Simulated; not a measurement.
**C$_{2}$H$_{7}$ClOSi (SMILES CCO[SiH2]Cl): density, localisation and related maps**

```csv
atom,x (Å),y (Å),z (Å)
C,-1.9074,0.0668,-0.3026
C,-0.5804,-0.0172,0.4062
O,0.4663,0.1356,-0.5422
Si,2.0390,-0.1222,-0.2230
Cl,2.7327,1.1934,1.1994
H,-1.9970,-0.7246,-1.0490
H,-2.7250,-0.0381,0.4144
H,-2.0105,1.0292,-0.8071
H,-0.4784,-0.9828,0.9185
H,-0.4967,0.7697,1.1640
H,2.2592,-1.4785,0.3342
H,2.7752,0.1135,-1.4788
```

Geometry: PBE0-D4/def2-TZVP.

The calculation used an electronic-structure code, RKS PBE0-D4/def2-TZVPP.

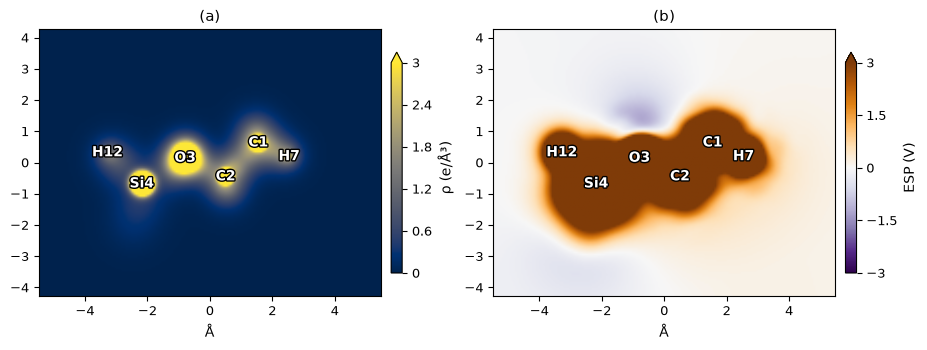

Figure 1. (a) total electron density; (b) electrostatic potential on the plane of atoms C1, C2 and O3.

Q: Read the bonding off the picture.

A:
- The section cuts through C, O, Si and H sites.
- C–O (1.42 Å): the density is about 2 e/Å³ at the midpoint, with its minimum of 1.7 e/Å³ about 0.5 Å from C.
- C–C (1.51 Å): ρ is about 1.8 e/Å³ halfway.
- Si–O (1.63 Å): ρ is about 1.2 e/Å³ halfway.
- C–H (1.09 Å): the density is about 2 e/Å³ at the midpoint.
- Si–H (1.47 Å): the density is about 0.86 e/Å³ at the midpoint.
- In this plane, outside the dense part of the molecule, the potential is most negative (−1.2 V) near O3.

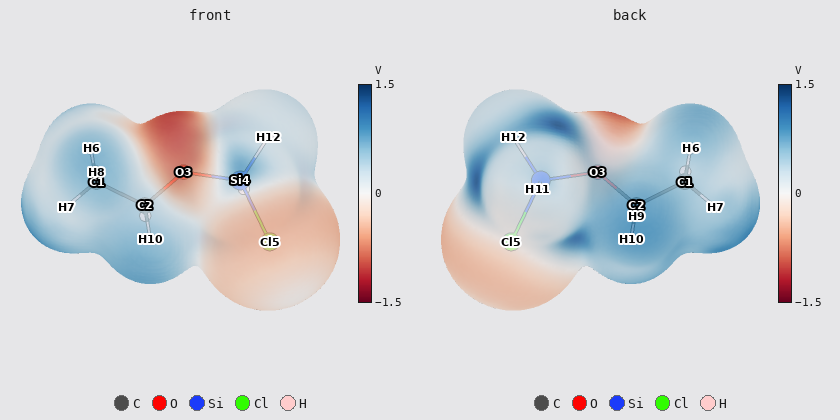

Figure 2. The molecular electrostatic potential painted on the density surface at 0.002 e/bohr³, seen from the front and from behind; the colour scale runs from red (negative) to blue (positive).

Q: Describe the electrostatic potential map.

A: The most negative region (about −1.0 V, or −23 kcal/mol for a unit charge) lies over O3, the most positive (about +1.2 V, or +28 kcal/mol for a unit charge) over Si4. O3 is a likely acceptor of a hydrogen bond.

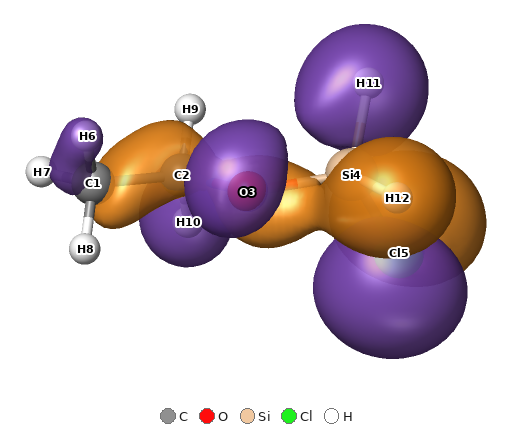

Figure 3. The HOMO−1 at ±0.08 Å⁻³ᐟ² (orange and purple are the two phases), seen from one side.

Q: Where does this orbital lie, and at what energy?

A: By Hirshfeld shares it lies mainly on Cl5 (about 45 %), O3 (about 15 %), Si4 (about 15 %), H11 (about 10 %) and H12 (about 5 %). Its energy is −8.80 eV.

Cost: a run of the PBE0-D4/def2-TZVPP single point behind this (12 atoms in its input) took 6 s on 4 threads of Arm Neoverse N1. Command: `dft run in.yaml --threads 4 --pin off --events-out ev --progress --plain --max-ram 10444MiB`. The host was shared, so the time is rough. The program was a development build.
